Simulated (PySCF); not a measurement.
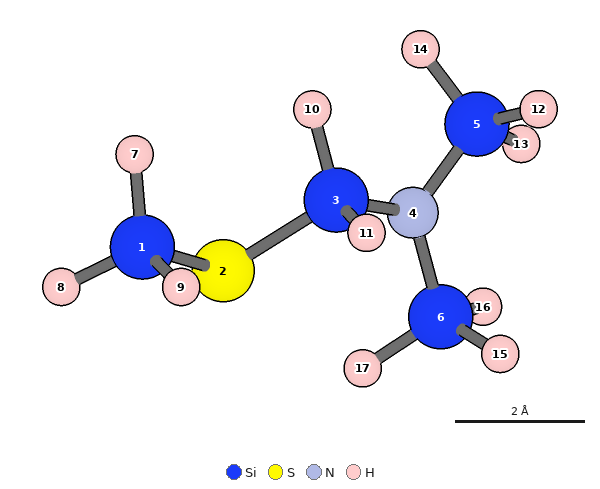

**Figure 1.** The structure (ball-and-stick view, seen at a tilt; atoms are numbered from 1 in the order of the input).

Si₄NH₁₁S: excited-state calculation

The run: excited-state calculation of Si₄NH₁₁S. Method and program: TDDFT mPW1PW91/6-31G, vertical, gas phase, core orbitals frozen in the response (PySCF 2.14.0).

The geometry comes from this level: GFN2-xTB. It belongs to a series of runs on one base structure; here: mPW1PW91/6-31G; 3 states.

The input:
```
{"job": {"kind": "uv", "xc": "mPW1PW91", "basis": "6-31G", "nstates": 3, "ntriplets": 2, "tda": false}, "charge": 0, "multiplicity": 1}
Si     3.458114    -0.266135    -1.106563
S      1.507987     0.581676    -1.347017
Si     0.416295    -0.467039     0.164316
N     -1.211694     0.103621     0.176871
Si    -2.481097    -1.058895     0.465390
Si    -1.518842     1.826606     0.291140
H      3.367941    -1.718700    -1.202345
H      4.214443     0.320392    -2.198441
H      3.979814     0.112832     0.202256
H      0.432817    -1.883106    -0.179579
H      1.082236    -0.232885     1.446626
H     -2.454801    -1.457498     1.876894
H     -3.744544    -0.416833     0.123071
H     -2.225871    -2.221404    -0.382596
H     -1.363839     2.233223     1.693434
H     -2.894928     2.026194    -0.153469
H     -0.571028     2.529982    -0.560549
```

The first line tells a small driver script what to run in PySCF; the rest is the geometry in Å.

Run on 1 CPU thread, shared host.

Launch command:
```bash
OMP_NUM_THREADS=1 python <driver script> task.json out
```

Output:
```
coarse grid: 16008 points
cycle   1  E = -1617.3834075467  dE =  4.337e-01  |g| = 5.205e-01  |ddm| = 3.753e+00
cycle   2  E = -1617.2944308188  dE =  8.898e-02  |g| = 7.995e-01  |ddm| = 1.644e+00
cycle   3  E = -1617.4562168705  dE = -1.618e-01  |g| = 8.395e-02  |ddm| = 1.038e+00
cycle   4  E = -1617.4581728341  dE = -1.956e-03  |g| = 2.789e-02  |ddm| = 1.751e-01
cycle   5  E = -1617.4584286772  dE = -2.558e-04  |g| = 6.898e-03  |ddm| = 5.842e-02
cycle   6  E = -1617.4584469265  dE = -1.825e-05  |g| = 4.807e-04  |ddm| = 1.401e-02
cycle   7  E = -1617.4584470237  dE = -9.719e-08  |g| = 1.513e-04  |ddm| = 1.426e-03
final grid: 129536 points
cycle   8  E = -1617.3613581301  dE = -3.361e-06  |g| = 4.472e-03  |ddm| = 1.708e-02
cycle   9  E = -1617.3613505858  dE =  7.544e-06  |g| = 7.179e-03  |ddm| = 1.361e-02
cycle  10  E = -1617.3613633205  dE = -1.273e-05  |g| = 5.231e-04  |ddm| = 8.197e-03
cycle  11  E = -1617.3613634084  dE = -8.791e-08  |g| = 6.726e-05  |ddm| = 9.578e-04
cycle  12  E = -1617.3613634099  dE = -1.501e-09  |g| = 2.049e-05  |ddm| = 1.674e-04
cycle  13  E = -1617.3613634101  dE = -1.878e-10  |g| = 3.154e-06  |ddm| = 4.865e-05
```

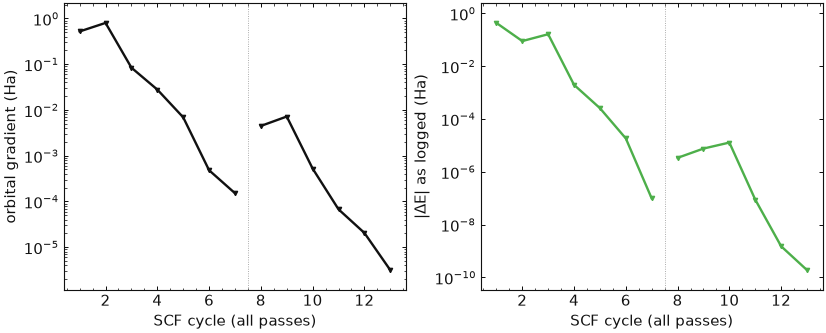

**Figure 2.** Convergence of the self-consistent field: orbital gradient and size of the energy change against the SCF cycle. The dotted line marks the change from a coarse to the final integration grid. The first 7 cycles use a coarse grid, the final grid takes over at cycle 8, and the field converges after 13 cycles in all.

```
converged SCF energy = -1617.3613634101

Static polarisability (au): isotropic 106.737, principal 86.251 98.066 135.895

Singlet excitations
state   eV       nm        f      main configurations
  1   5.7522    215.5   0.00550   H->L 0.62, H->L+1 0.34
  2   5.8262    212.8   0.00274   H-1->L 0.68, H-1->L+1 0.18, H->L+1 0.11
  3   5.9974    206.7   0.00239   H->L+1 0.50, H->L 0.33

Triplet excitations (Tamm-Dancoff, eV): 5.3485 5.4063
```

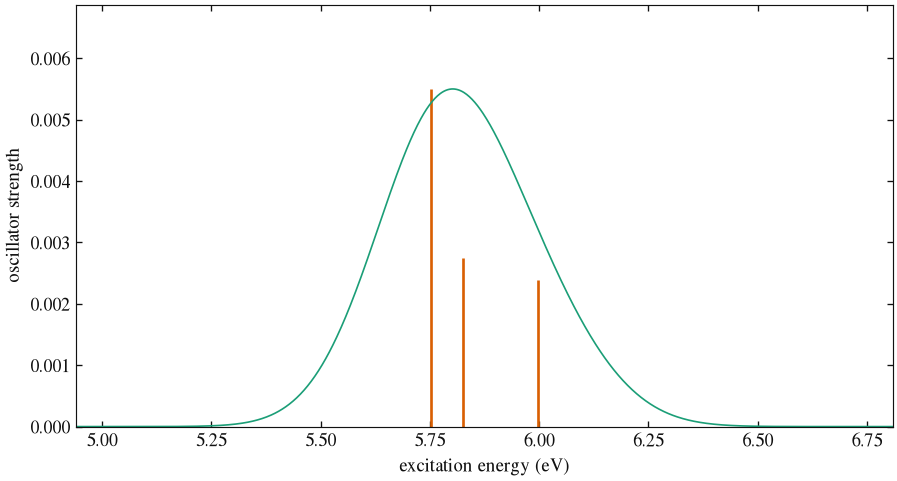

**Figure 3.** Computed excitations as sticks (degenerate states added up, dark ones marked on the axis), with a Gaussian envelope of 0.35 eV full width at half maximum, scaled to the tallest. Of the 3 states the lowest lies at 5.75 eV (f = 0.005); the strongest line is at 5.75 eV, or 216 nm (f = 0.005).

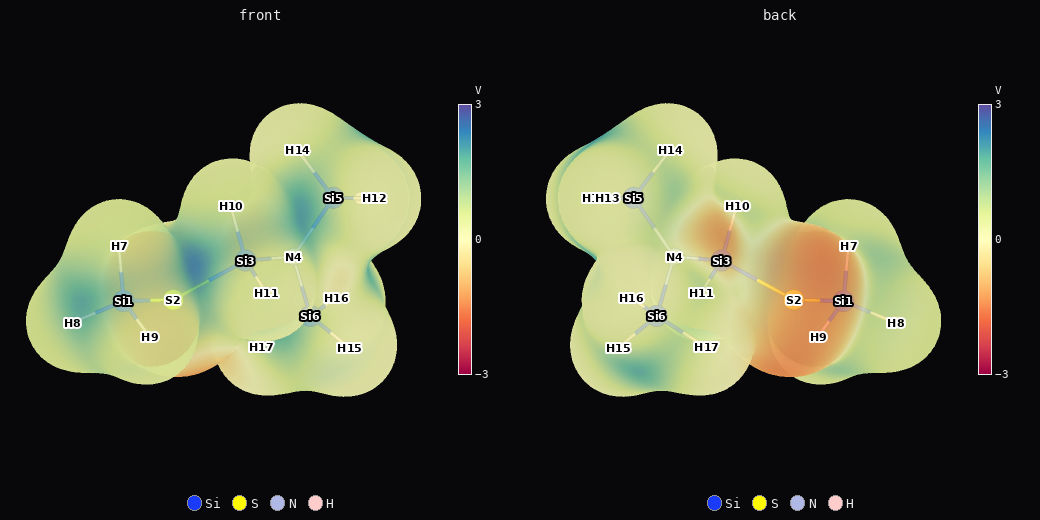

**Figure 4.** The electrostatic potential painted on the density surface at 0.004 e/bohr³, seen at a tilt and from behind; the colour scale runs from red (negative) to blue (positive). A positive charge is drawn to the negative regions and a negative charge to the positive ones.

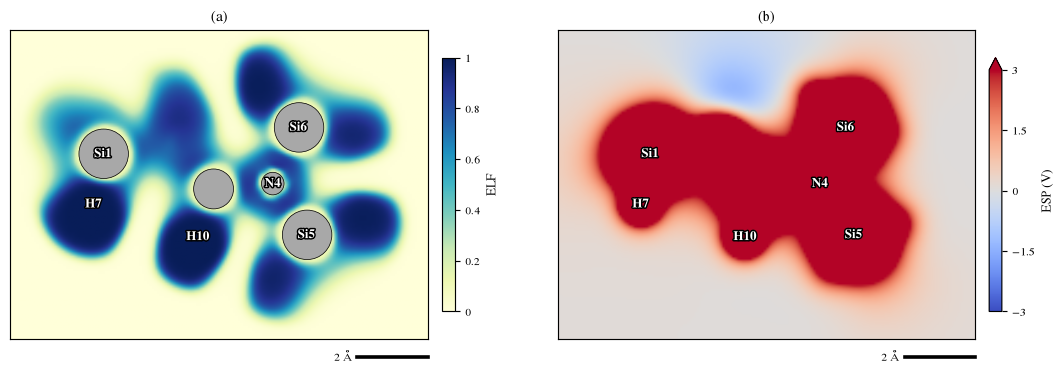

**Figure 5.** (a) electron localisation function; (b) electrostatic potential on the plane of atoms Si5, N4 and Si6. Grey discs, where drawn, cover atomic cores. Atoms in the plane: Si, N and H. Si–H (1.46 Å): the ELF climbs to about 1 towards the hydrogen, as it does in any bond to H.

Summary:

| quantity | value |
| --- | --- |
| outcome | converged |
| total energy | −1617.361363 hartree |
| HOMO | −7.11 eV |
| LUMO | −0.08 eV |
| dipole moment | 1.88 D |
| mean polarisability | 106.74 a.u. |
| lowest singlet excitation | 5.75 eV |
| wall time | 17 s |
| peak memory | 0.57 GiB |

Remarks:

Settings chosen away from the usual ones: mPW1PW91/6-31G; 3 states.

Hardware used: one thread of Arm Neoverse V2. The machine was shared with other jobs.
